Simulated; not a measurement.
# Quasi-harmonic free energies of YC

YC, cubic, space group Fm3̄m (No. 225). Phonons at six volumes (PBEsol) give the vibrational free energy that is added to the static energy. Triangles mark the minima; the curves are shifted so that they don't overlap.

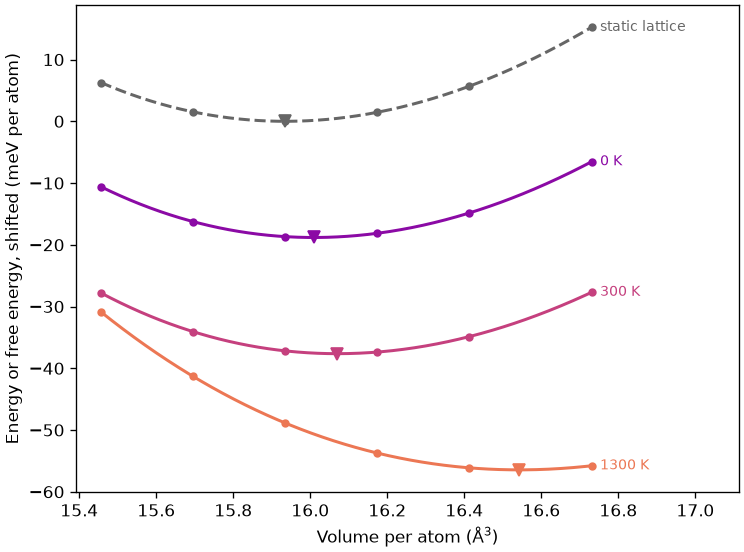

Zero-point vibrations alone move the best volume from 15.94 to 16.01 Å³ per atom, by 0.46 %. At 1300 K the minimum lies at 16.54 Å³, 3.3 % above that at 0 K. Where phonons soften on expansion, a larger volume gains entropy, and with temperature that outweighs the elastic cost.

The structure was drawn up for calculations; no measured crystal of this kind stands behind it.

The run (DFPT phonons, PBEsol, YC, 2 atoms, k-mesh 16×16×16, cutoff 420 eV, q-mesh 4×4×4) took 3.7 min on 4 threads of Arm Neoverse V2, shared host.
